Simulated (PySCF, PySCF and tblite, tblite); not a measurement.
# C5H11B2P: a path driven as pyramidal inversion, and NMR exchange, part 2 of 2

PySCF and tblite. Atoms count from 0. Earlier steps stand in the parts before.

## 8. Shieldings, end: PBE0/pcSseg-1 in benzene

What the job is given:

```
{"job": {"kind": "nmr", "xc": "PBE0", "basis": "pcSseg-1", "solvent": "benzene", "pop": false}, "charge": 0, "multiplicity": 1}
B      2.980984    -0.392168    -1.511039
P      2.045702    -0.778679    -0.021943
B      0.446903     0.042252     0.339350
C     -0.757104    -0.792094     0.950583
C     -1.562657    -1.454252    -0.179663
C      0.304050     1.603141     0.060067
C     -1.047498     2.030974    -0.234903
C     -2.168679     2.365323    -0.487349
H      3.638959    -1.211426    -2.022955
H      2.978110     0.707185    -1.913420
H      1.910675    -2.135896     0.169328
H     -1.442479    -0.162172     1.521641
H     -0.406954    -1.582452     1.620630
H     -0.925600    -2.110949    -0.770626
H     -2.381535    -2.043860     0.226911
H     -1.976853    -0.694409    -0.838187
H      0.959169     1.944164    -0.748094
H      0.630112     2.136200     0.962476
H     -3.147627     2.669294    -0.708448
```

What it wrote:

```text
coarse grid: 16048 points
cycle   1  E = -587.5320392742  dE =  7.782e-01  |g| = 4.600e-01  |ddm| = 3.988e+00
cycle   2  E = -587.5368847986  dE = -4.846e-03  |g| = 4.499e-01  |ddm| = 9.922e-01
cycle   3  E = -587.5912573679  dE = -5.437e-02  |g| = 5.274e-02  |ddm| = 4.700e-01
cycle   4  E = -587.5919048090  dE = -6.474e-04  |g| = 1.945e-02  |ddm| = 7.379e-02
cycle   5  E = -587.5919937111  dE = -8.890e-05  |g| = 7.554e-03  |ddm| = 2.466e-02
cycle   6  E = -587.5920045142  dE = -1.080e-05  |g| = 3.797e-03  |ddm| = 8.168e-03
cycle   7  E = -587.5920079961  dE = -3.482e-06  |g| = 4.986e-04  |ddm| = 2.817e-03
final grid: 149480 points
cycle   8  E = -587.6378413874  dE = -4.984e-05  |g| = 8.133e-03  |ddm| = 5.382e-02
cycle   9  E = -587.6378365349  dE =  4.852e-06  |g| = 9.240e-03  |ddm| = 1.614e-02
cycle  10  E = -587.6378591740  dE = -2.264e-05  |g| = 9.444e-04  |ddm| = 8.835e-03
cycle  11  E = -587.6378593473  dE = -1.733e-07  |g| = 4.680e-04  |ddm| = 1.046e-03
cycle  12  E = -587.6378594004  dE = -5.313e-08  |g| = 9.939e-05  |ddm| = 3.904e-04
cycle  13  E = -587.6378594030  dE = -2.557e-09  |g| = 2.332e-05  |ddm| = 1.196e-04
cycle  14  E = -587.6378594031  dE = -1.512e-10  |g| = 5.887e-06  |ddm| = 3.258e-05
converged SCF energy = -587.6378594031

GIAO shielding tensors (ppm)
atom      isotropic    diamagn.    paramagn.     s11        s22        s33       span
  0 B       32.959     196.321    -163.361    -51.911      4.549    146.240    198.152
  1 P      345.049     972.464    -627.415    145.456    427.030    462.662    317.206
  2 B       20.769     191.056    -170.287    -33.596    -24.447    120.351    153.947
  3 C      163.292     251.742     -88.449    146.870    166.194    176.813     29.942
  4 C      174.202     248.964     -74.762    163.442    173.502    185.663     22.221
  5 C      170.057     252.857     -82.800    153.824    171.173    185.174     31.351
  6 C       99.098     263.331    -164.233     -1.757      7.039    292.012    293.769
  7 C      113.458     257.880    -144.421     38.891     42.252    259.232    220.342
  8 H       24.049      28.761      -4.712     17.321     26.787     28.040     10.719
  9 H       24.147      29.962      -5.815     16.643     26.818     28.980     12.337
 10 H       26.685      32.462      -5.777     22.502     26.350     31.201      8.699
 11 H       29.624      32.633      -3.009     26.124     28.414     34.336      8.212
 12 H       30.079      32.163      -2.083     26.583     28.136     35.518      8.935
 13 H       30.987      31.705      -0.718     26.066     30.241     36.655     10.589
 14 H       30.222      29.331       0.891     26.096     26.992     37.579     11.483
 15 H       30.394      32.262      -1.868     24.883     30.578     35.722     10.839
 16 H       28.280      29.556      -1.276     22.416     28.575     33.849     11.434
 17 H       29.304      27.420       1.884     23.740     28.576     35.595     11.855
 18 H       30.256      34.693      -4.437     24.481     25.319     40.969     16.488
```

It took 52 s on 1 thread of Arm Neoverse N1, shared host; peak memory 1.1 GiB.

Key values: HOMO -7.42 eV, LUMO -1.87 eV; dipole 1.12 D.

## 9. The path in numbers

What the job is given:

```
{"job": {"smiles": "BPB(CC)CC#C", "charge": 0, "mult": 1, "motion": "inversion", "what": "phosphorus", "atoms": [1], "drives": [{"terms": [["t", [10, 0, 2, 1], 0.3333333333333333], ["t", [0, 2, 10, 1], 0.3333333333333333], ["t", [2, 10, 0, 1], 0.3333333333333333]], "neg": true, "n": 8}], "study": "path", "level": {"kind": "nmr", "xc": "PBE0", "basis": "pcSseg-1", "solvent": "benzene"}, "fields": [250, 500, 700], "first": 4, "seed": 375, "kind": "path"}, "charge": 0, "multiplicity": 1}
B      3.344663    -0.253660    -1.141795
P      1.761765    -1.029641    -0.782225
B      0.371991    -0.090208    -0.046374
C     -0.710109    -0.822766     0.853654
C     -1.818359    -1.412599    -0.034408
C      0.235002     1.454255    -0.413926
C     -1.106990     1.984830    -0.297780
C     -2.222513     2.408420    -0.203333
H      4.331268    -0.879525    -1.111482
H      3.359481     0.868673    -1.474858
H      1.892046    -2.249741    -0.157771
H     -1.180469    -0.135210     1.559935
H     -0.277419    -1.640600     1.437353
H     -1.399317    -2.121628    -0.746075
H     -2.560355    -1.928356     0.571444
H     -2.314451    -0.619664    -0.588602
H      0.602110     1.659844    -1.425544
H      0.879129     2.030070     0.262731
H     -3.197277     2.786756    -0.123090
```

What it wrote:

```text
stationary points (kcal/mol above the start)
  n  kind          group   xTB      DFT    lowest mode
  0  minimum      C1       0.00     0.00      23.4
  1  saddle       C1       0.19    -0.10     -41.5
  2  minimum      C1       0.00     0.00      19.0

GFN2-xTB energies: T/K, barrier G, reaction G (kcal/mol), k forward, k back (1/s)
 150.00     0.30     0.00   1.13e+12   1.14e+12
 200.00     0.40    -0.01   1.53e+12   1.51e+12
 250.00     0.50    -0.02    1.9e+12   1.83e+12
 298.15     0.61    -0.03   2.22e+12    2.1e+12
 350.00     0.74    -0.04   2.53e+12   2.37e+12
 400.00     0.87    -0.06    2.8e+12   2.61e+12
 500.00     1.14    -0.09    3.3e+12   3.02e+12

PBE0/pcSseg-1 + D3(BJ), IEF-PCM benzene energies: T/K, barrier G, reaction G (kcal/mol), k forward, k back (1/s)
 150.00     0.01     0.01   2.98e+12   3.03e+12
 200.00     0.11    -0.01   3.19e+12   3.14e+12
 250.00     0.21    -0.02   3.41e+12   3.29e+12
 298.15     0.32    -0.03   3.62e+12   3.45e+12
 350.00     0.45    -0.04   3.84e+12   3.61e+12
 400.00     0.58    -0.06   4.04e+12   3.77e+12
 500.00     0.85    -0.08   4.42e+12   4.06e+12
```

Barriers by level (kcal/mol; entropies in cal/(mol K)). Zero-point and thermal terms come from xTB in every row. ΔG‡ leaves symmetry out; the rate counts one path; effective ΔG‡, where given, is the barrier that would give that rate by Eyring's equation alone:

| level | ΔE‡ | with zero-point | ΔH‡ | ΔS‡ | ΔG‡ (298 K) | ΔE of reaction | k at 298 K (1/s) | effective ΔG‡ |
| --- | --- | --- | --- | --- | --- | --- | --- | --- |
| GFN2-xTB | 0.19 | 0.12 | -0.37 | -3.3 | 0.61 | 0.00 | 2.2e+12 | 0.61 |
| PBE0/pcSseg-1 + D3(BJ), IEF-PCM benzene | -0.10 | -0.17 | -0.66 | -3.3 | 0.32 | 0.00 | – | – |

Where the barrier is not positive, the rates in the log have no meaning.

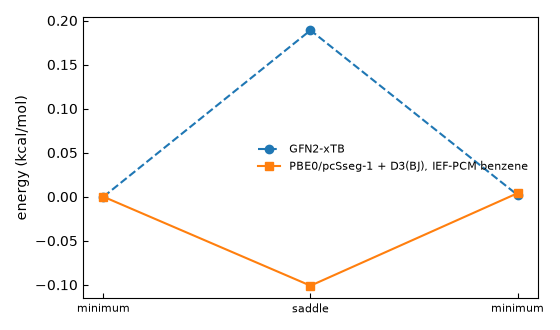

The xTB stationary points, at both levels.

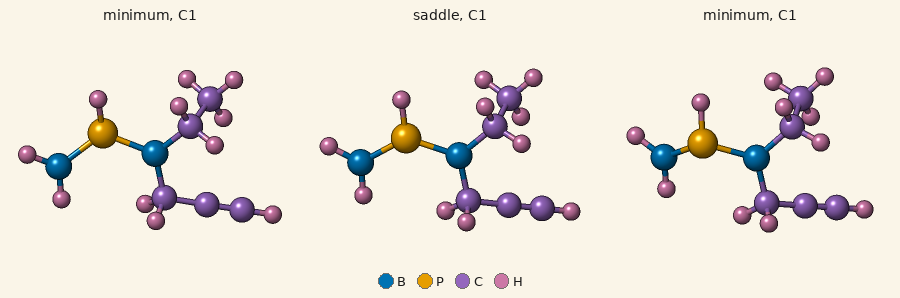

The stationary points in order.

## 10. Shieldings, start: PBE0/6-31G*

What the job is given:

```
{"job": {"kind": "nmr", "xc": "PBE0", "basis": "6-31G*", "pop": false}, "charge": 0, "multiplicity": 1}
B      3.344663    -0.253660    -1.141795
P      1.761765    -1.029641    -0.782225
B      0.371991    -0.090208    -0.046374
C     -0.710109    -0.822766     0.853654
C     -1.818359    -1.412599    -0.034408
C      0.235002     1.454255    -0.413926
C     -1.106990     1.984830    -0.297780
C     -2.222513     2.408420    -0.203333
H      4.331268    -0.879525    -1.111482
H      3.359481     0.868673    -1.474858
H      1.892046    -2.249741    -0.157771
H     -1.180469    -0.135210     1.559935
H     -0.277419    -1.640600     1.437353
H     -1.399317    -2.121628    -0.746075
H     -2.560355    -1.928356     0.571444
H     -2.314451    -0.619664    -0.588602
H      0.602110     1.659844    -1.425544
H      0.879129     2.030070     0.262731
H     -3.197277     2.786756    -0.123090
```

What it wrote:

```text
coarse grid: 16048 points
cycle   1  E = -587.6610091655  dE =  7.914e-01  |g| = 4.727e-01  |ddm| = 4.050e+00
cycle   2  E = -587.6701180880  dE = -9.109e-03  |g| = 4.456e-01  |ddm| = 1.046e+00
cycle   3  E = -587.7255595433  dE = -5.544e-02  |g| = 5.213e-02  |ddm| = 5.221e-01
cycle   4  E = -587.7262370816  dE = -6.775e-04  |g| = 1.842e-02  |ddm| = 7.838e-02
cycle   5  E = -587.7263167011  dE = -7.962e-05  |g| = 9.422e-03  |ddm| = 2.667e-02
cycle   6  E = -587.7263370421  dE = -2.034e-05  |g| = 3.200e-03  |ddm| = 1.106e-02
cycle   7  E = -587.7263396257  dE = -2.584e-06  |g| = 6.117e-04  |ddm| = 3.419e-03
final grid: 149480 points
cycle   8  E = -587.6528298528  dE = -3.831e-05  |g| = 8.635e-03  |ddm| = 3.644e-02
cycle   9  E = -587.6528249046  dE =  4.948e-06  |g| = 9.676e-03  |ddm| = 1.895e-02
cycle  10  E = -587.6528515506  dE = -2.665e-05  |g| = 9.565e-04  |ddm| = 1.055e-02
cycle  11  E = -587.6528517347  dE = -1.841e-07  |g| = 4.930e-04  |ddm| = 1.266e-03
cycle  12  E = -587.6528517955  dE = -6.077e-08  |g| = 9.236e-05  |ddm| = 4.784e-04
cycle  13  E = -587.6528517978  dE = -2.365e-09  |g| = 2.176e-05  |ddm| = 1.276e-04
cycle  14  E = -587.6528517980  dE = -1.307e-10  |g| = 8.139e-06  |ddm| = 3.643e-05
converged SCF energy = -587.6528517980

GIAO shielding tensors (ppm)
atom      isotropic    diamagn.    paramagn.     s11        s22        s33       span
  0 B       51.425     198.513    -147.088    -27.137     26.759    154.653    181.791
  1 P      394.096     974.617    -580.521    229.305    444.899    508.083    278.778
  2 B       38.404     194.227    -155.823    -11.052     -1.502    127.766    138.817
  3 C      174.140     247.355     -73.214    160.985    177.658    183.778     22.792
  4 C      183.892     248.597     -64.704    175.348    182.444    193.885     18.537
  5 C      180.518     252.982     -72.464    167.292    180.004    194.257     26.965
  6 C      121.479     246.887    -125.408     33.403     39.930    291.104    257.701
  7 C      131.801     281.951    -150.149     66.499     69.170    259.736    193.237
  8 H       24.573      28.816      -4.243     18.201     27.459     28.060      9.859
  9 H       24.692      30.738      -6.045     17.682     27.305     29.090     11.408
 10 H       27.659      32.340      -4.681     22.910     27.581     32.486      9.576
 11 H       30.129      32.385      -2.256     26.768     29.164     34.457      7.689
 12 H       30.663      31.954      -1.290     27.009     29.086     35.896      8.886
 13 H       31.535      30.945       0.590     26.735     30.724     37.147     10.411
 14 H       30.891      30.386       0.504     26.885     27.939     37.848     10.962
 15 H       30.804      31.784      -0.980     25.264     31.215     35.934     10.669
 16 H       29.261      29.732      -0.472     23.796     29.829     34.157     10.361
 17 H       30.103      29.238       0.866     24.355     30.153     35.802     11.447
 18 H       31.199      32.402      -1.202     25.924     26.766     40.908     14.984
```

Run time: 30 s. Hardware: 1 thread of Arm Neoverse N1, shared host; peak memory 0.75 GiB.

This run: HOMO -7.21 eV, LUMO -1.69 eV; dipole 0.88 D.

## 11. Single-point energy, saddle of leg 1: PBE0/6-31G*

What the job is given:

```
{"job": {"kind": "sp", "xc": "PBE0", "basis": "6-31G*", "pop": false}, "charge": 0, "multiplicity": 1}
B      3.248742    -0.328165    -1.201002
P      1.874514    -0.909631    -0.216809
B      0.391802    -0.028730     0.362101
C     -0.761124    -0.804768     1.131493
C     -1.732858    -1.442274     0.125053
C      0.272671     1.531308     0.052851
C     -1.088194     2.007622    -0.079725
C     -2.218403     2.384421    -0.195451
H      4.120040    -1.052074    -1.489049
H      3.258722     0.790527    -1.547139
H      1.896282    -2.231670     0.157520
H     -1.339288    -0.139284     1.775955
H     -0.363499    -1.603030     1.764878
H     -1.204798    -2.132227    -0.531391
H     -2.517118    -1.990827     0.642541
H     -2.195523    -0.671670    -0.486867
H      0.826933     1.813515    -0.848739
H      0.736332     2.082533     0.880985
H     -3.205233     2.724425    -0.297205
```

What it wrote:

```text
coarse grid: 16048 points
cycle   1  E = -587.6602774917  dE =  8.061e-01  |g| = 4.742e-01  |ddm| = 4.042e+00
cycle   2  E = -587.6689620633  dE = -8.685e-03  |g| = 4.497e-01  |ddm| = 1.038e+00
cycle   3  E = -587.7253844313  dE = -5.642e-02  |g| = 5.293e-02  |ddm| = 5.180e-01
cycle   4  E = -587.7260723762  dE = -6.879e-04  |g| = 1.990e-02  |ddm| = 7.953e-02
cycle   5  E = -587.7261476739  dE = -7.530e-05  |g| = 1.278e-02  |ddm| = 2.824e-02
cycle   6  E = -587.7261874513  dE = -3.978e-05  |g| = 2.704e-03  |ddm| = 1.340e-02
cycle   7  E = -587.7261893712  dE = -1.920e-06  |g| = 4.483e-04  |ddm| = 2.943e-03
final grid: 149480 points
cycle   8  E = -587.6528965054  dE = -3.584e-05  |g| = 8.746e-03  |ddm| = 3.786e-02
cycle   9  E = -587.6528913350  dE =  5.170e-06  |g| = 9.885e-03  |ddm| = 1.922e-02
cycle  10  E = -587.6529185240  dE = -2.719e-05  |g| = 1.251e-03  |ddm| = 1.060e-02
cycle  11  E = -587.6529188682  dE = -3.443e-07  |g| = 4.845e-04  |ddm| = 1.454e-03
cycle  12  E = -587.6529189287  dE = -6.049e-08  |g| = 7.983e-05  |ddm| = 4.830e-04
cycle  13  E = -587.6529189305  dE = -1.728e-09  |g| = 2.130e-05  |ddm| = 1.044e-04
cycle  14  E = -587.6529189306  dE = -1.269e-10  |g| = 6.033e-06  |ddm| = 3.264e-05
converged SCF energy = -587.6529189306
```

Run time: 16 s. Hardware: 1 thread of Arm Neoverse N1, shared host; peak memory 0.59 GiB.

This run: HOMO -7.18 eV, LUMO -1.85 eV; dipole 0.97 D.

## 12. Shieldings, end: PBE0/6-31G*

What the job is given:

```
{"job": {"kind": "nmr", "xc": "PBE0", "basis": "6-31G*", "pop": false}, "charge": 0, "multiplicity": 1}
B      2.980984    -0.392168    -1.511039
P      2.045702    -0.778679    -0.021943
B      0.446903     0.042252     0.339350
C     -0.757104    -0.792094     0.950583
C     -1.562657    -1.454252    -0.179663
C      0.304050     1.603141     0.060067
C     -1.047498     2.030974    -0.234903
C     -2.168679     2.365323    -0.487349
H      3.638959    -1.211426    -2.022955
H      2.978110     0.707185    -1.913420
H      1.910675    -2.135896     0.169328
H     -1.442479    -0.162172     1.521641
H     -0.406954    -1.582452     1.620630
H     -0.925600    -2.110949    -0.770626
H     -2.381535    -2.043860     0.226911
H     -1.976853    -0.694409    -0.838187
H      0.959169     1.944164    -0.748094
H      0.630112     2.136200     0.962476
H     -3.147627     2.669294    -0.708448
```

What it wrote:

```text
coarse grid: 16048 points
cycle   1  E = -587.6601544858  dE =  7.906e-01  |g| = 4.744e-01  |ddm| = 4.039e+00
cycle   2  E = -587.6672288379  dE = -7.074e-03  |g| = 4.545e-01  |ddm| = 1.051e+00
cycle   3  E = -587.7249605279  dE = -5.773e-02  |g| = 5.543e-02  |ddm| = 5.470e-01
cycle   4  E = -587.7257594367  dE = -7.989e-04  |g| = 1.866e-02  |ddm| = 8.937e-02
cycle   5  E = -587.7258356071  dE = -7.617e-05  |g| = 1.093e-02  |ddm| = 2.863e-02
cycle   6  E = -587.7258635650  dE = -2.796e-05  |g| = 3.079e-03  |ddm| = 1.217e-02
cycle   7  E = -587.7258660977  dE = -2.533e-06  |g| = 3.388e-04  |ddm| = 3.244e-03
final grid: 149480 points
cycle   8  E = -587.6528930356  dE = -3.618e-05  |g| = 8.499e-03  |ddm| = 3.521e-02
cycle   9  E = -587.6528870977  dE =  5.938e-06  |g| = 9.757e-03  |ddm| = 1.888e-02
cycle  10  E = -587.6529136538  dE = -2.656e-05  |g| = 1.356e-03  |ddm| = 1.107e-02
cycle  11  E = -587.6529140681  dE = -4.143e-07  |g| = 5.087e-04  |ddm| = 1.627e-03
cycle  12  E = -587.6529141353  dE = -6.719e-08  |g| = 8.433e-05  |ddm| = 5.208e-04
cycle  13  E = -587.6529141373  dE = -2.060e-09  |g| = 2.230e-05  |ddm| = 1.406e-04
cycle  14  E = -587.6529141375  dE = -1.453e-10  |g| = 5.981e-06  |ddm| = 3.129e-05
converged SCF energy = -587.6529141375

GIAO shielding tensors (ppm)
atom      isotropic    diamagn.    paramagn.     s11        s22        s33       span
  0 B       49.922     198.405    -148.483    -26.543     23.911    152.399    178.942
  1 P      398.155     974.590    -576.435    229.852    459.021    505.594    275.742
  2 B       37.792     193.920    -156.128    -10.963     -3.135    127.474    138.436
  3 C      174.276     247.167     -72.891    161.038    175.494    186.298     25.260
  4 C      183.382     249.242     -65.860    173.484    182.632    194.031     20.546
  5 C      180.570     252.448     -71.878    166.828    181.008    193.875     27.048
  6 C      121.735     247.576    -125.841     33.667     40.649    290.891    257.223
  7 C      132.347     281.906    -149.560     66.472     69.307    261.261    194.789
  8 H       24.572      29.133      -4.560     18.180     27.257     28.281     10.101
  9 H       24.650      30.980      -6.331     17.625     27.325     28.999     11.375
 10 H       27.682      32.855      -5.173     23.242     27.668     32.135      8.893
 11 H       30.150      32.049      -1.900     26.770     29.083     34.596      7.826
 12 H       30.697      31.590      -0.893     27.330     28.913     35.848      8.517
 13 H       31.580      31.941      -0.361     26.675     31.065     37.000     10.325
 14 H       30.910      30.832       0.078     26.922     27.946     37.860     10.938
 15 H       30.957      32.639      -1.682     25.537     31.218     36.116     10.580
 16 H       29.156      29.985      -0.830     23.500     29.569     34.399     10.899
 17 H       30.203      28.068       2.135     24.989     29.641     35.978     10.990
 18 H       31.262      32.481      -1.219     25.970     26.767     41.048     15.079
```

It took 31 s on 1 thread of Arm Neoverse N1, shared host; peak memory 0.75 GiB.

In short: HOMO -7.22 eV, LUMO -1.64 eV; dipole 0.89 D.

## 13. Second level: PBE0/6-31G* + D3(BJ)

What the job is given:

```
{"job": {"smiles": "BPB(CC)CC#C", "charge": 0, "mult": 1, "motion": "inversion", "what": "phosphorus", "atoms": [1], "drives": [{"terms": [["t", [10, 0, 2, 1], 0.3333333333333333], ["t", [0, 2, 10, 1], 0.3333333333333333], ["t", [2, 10, 0, 1], 0.3333333333333333]], "neg": true, "n": 8}], "study": "path", "level": {"kind": "nmr", "xc": "PBE0", "basis": "6-31G*", "wide": true}, "fields": [250, 500, 700], "first": 4, "seed": 375, "kind": "pathvar"}, "charge": 0, "multiplicity": 1}
B      3.344663    -0.253660    -1.141795
P      1.761765    -1.029641    -0.782225
B      0.371991    -0.090208    -0.046374
C     -0.710109    -0.822766     0.853654
C     -1.818359    -1.412599    -0.034408
C      0.235002     1.454255    -0.413926
C     -1.106990     1.984830    -0.297780
C     -2.222513     2.408420    -0.203333
H      4.331268    -0.879525    -1.111482
H      3.359481     0.868673    -1.474858
H      1.892046    -2.249741    -0.157771
H     -1.180469    -0.135210     1.559935
H     -0.277419    -1.640600     1.437353
H     -1.399317    -2.121628    -0.746075
H     -2.560355    -1.928356     0.571444
H     -2.314451    -0.619664    -0.588602
H      0.602110     1.659844    -1.425544
H      0.879129     2.030070     0.262731
H     -3.197277     2.786756    -0.123090
```

What it wrote:

```text
stationary points (kcal/mol above the start)
  n  kind          group   xTB      DFT    lowest mode
  0  minimum      C1       0.00     0.00      23.4
  1  saddle       C1       0.19     0.02     -41.5
  2  minimum      C1       0.00    -0.06      19.0

GFN2-xTB energies: T/K, barrier G, reaction G (kcal/mol), k forward, k back (1/s)
 150.00     0.30     0.00   1.13e+12   1.14e+12
 200.00     0.40    -0.01   1.53e+12   1.51e+12
 250.00     0.50    -0.02    1.9e+12   1.83e+12
 298.15     0.61    -0.03   2.22e+12    2.1e+12
 350.00     0.74    -0.04   2.53e+12   2.37e+12
 400.00     0.87    -0.06    2.8e+12   2.61e+12
 500.00     1.14    -0.09    3.3e+12   3.02e+12

PBE0/pcSseg-1 + D3(BJ), IEF-PCM benzene energies: T/K, barrier G, reaction G (kcal/mol), k forward, k back (1/s)
 150.00     0.01     0.01   2.98e+12   3.03e+12
 200.00     0.11    -0.01   3.19e+12   3.14e+12
 250.00     0.21    -0.02   3.41e+12   3.29e+12
 298.15     0.32    -0.03   3.62e+12   3.45e+12
 350.00     0.45    -0.04   3.84e+12   3.61e+12
 400.00     0.58    -0.06   4.04e+12   3.77e+12
 500.00     0.85    -0.08   4.42e+12   4.06e+12

PBE0/6-31G* + D3(BJ) energies: T/K, barrier G, reaction G (kcal/mol), k forward, k back (1/s)
 150.00     0.14    -0.06   1.96e+12   1.61e+12
 200.00     0.23    -0.07   2.33e+12   1.95e+12
 250.00     0.34    -0.08   2.65e+12   2.25e+12
 298.15     0.45    -0.09   2.93e+12    2.5e+12
 350.00     0.57    -0.11   3.21e+12   2.75e+12
 400.00     0.70    -0.12   3.45e+12   2.97e+12
 500.00     0.98    -0.15   3.89e+12   3.35e+12
```

Barriers by level (kcal/mol; entropies in cal/(mol K)). Zero-point and thermal terms come from xTB in every row. ΔG‡ leaves symmetry out; the rate counts one path; effective ΔG‡, where given, is the barrier that would give that rate by Eyring's equation alone:

| level | ΔE‡ | with zero-point | ΔH‡ | ΔS‡ | ΔG‡ (298 K) | ΔE of reaction | k at 298 K (1/s) | effective ΔG‡ |
| --- | --- | --- | --- | --- | --- | --- | --- | --- |
| GFN2-xTB | 0.19 | 0.12 | -0.37 | -3.3 | 0.61 | 0.00 | 2.2e+12 | 0.61 |
| PBE0/pcSseg-1 + D3(BJ), IEF-PCM benzene | -0.10 | -0.17 | -0.66 | -3.3 | 0.32 | 0.00 | – | – |
| PBE0/6-31G* + D3(BJ) | 0.02 | -0.04 | -0.54 | -3.3 | 0.45 | -0.06 | – | – |

Where the barrier is not positive, the rates in the log have no meaning.

## 14. Outcome

What follows sums up all 2 parts.

| quantity | value |
| --- | --- |
| barrier (GFN2-xTB) | ΔE‡ 0.2 kcal/mol |
| xTB's saddle at PBE0/pcSseg-1 + D3(BJ), IEF-PCM benzene | -0.1 kcal/mol from the start, -0.2 with zero-point energy |

On the xTB geometries PBE0/pcSseg-1 + D3(BJ), IEF-PCM benzene finds no proper saddle: the saddle lies below the start, so these points are not stationary on its surface, or the level is too crude. No rate or coalescence follows from it. PBE0/6-31G* + D3(BJ) moves the barrier from -0.1 to 0.0 kcal/mol.
